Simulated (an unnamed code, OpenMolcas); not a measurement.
[PH2]− (phosphanide): the energy, rung by rung

[PH2]− has 3 atoms, charge -1, and is taken as a singlet. As SMILES, `[PH2-]`. The coordinates come from a GFN2-xTB relaxation.

| atom | x (Å) | y (Å) | z (Å) |
| --- | --- | --- | --- |
| P | 0.4989 | -0.2936 | 0.2450 |
| H | 0.1056 | 0.9902 | 0.1651 |
| H | -0.6045 | -0.6966 | -0.4102 |

Each level gives the energy change with the P1–H2 bond stretched from 1.345 to 1.681 Å (eV). The values are calculated.

| level | kind | program | value (eV) | less FCI/3-21G | CPU time (all runs) |
| --- | --- | --- | --- | --- | --- |
| SVWN5/3-21G (restricted) | LDA | unnamed code | 0.03 | +0.02 | 0.7 s |
| r2SCAN/3-21G (restricted) | meta-GGA | unnamed code | 0.08 | +0.07 | 2.7 s |
| B3LYP/3-21G (restricted) | global hybrid | unnamed code | 0.07 | +0.06 | 1.1 s |
| BHLYP/3-21G (restricted) | global hybrid | unnamed code | 0.14 | +0.13 | 1.1 s |
| CAM-B3LYP/3-21G (restricted) | range-separated hybrid | unnamed code | 0.11 | +0.10 | 1.2 s |
| wB97M-V/3-21G (restricted) | range-separated hybrid | unnamed code | 0.10 | +0.09 | 13 s |
| BCCD(T)/3-21G (restricted) | coupled cluster or CI | unnamed code | 0.01 | 0.00 | 0.43 s |
| CCSDTQ/3-21G (restricted) | coupled cluster or CI | unnamed code | 0.01 | 0.00 | 3.5 s |
| FCI/3-21G | exact in the basis | OpenMolcas | 0.01 | 0.00 | – |

FCI/3-21G is exact within its basis and frozen core, so for wave-function methods in that basis the difference is their error; functionals converge differently with the basis, so for them it is only a difference. Sets without diffuse functions describe the anion poorly. The first shape isn't each level's own minimum. The values span 0.01 to 0.14 eV. All rows use very small basis sets, so none should be taken for the real molecule's value. In so small a basis fixed costs decide the times, and correlated methods can beat functionals. Times are those of the runs behind each value, whatever else they computed, on shared processors: orders of magnitude only.

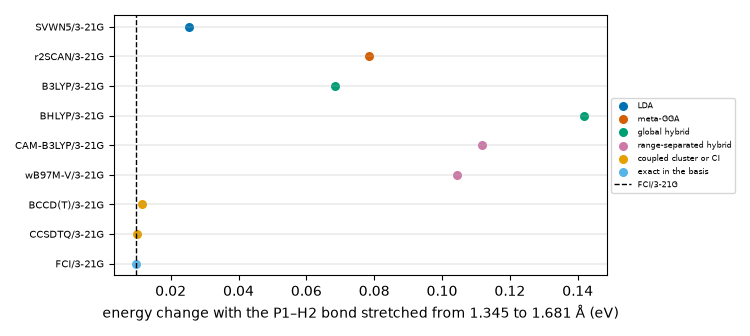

The values of the table, level by level.
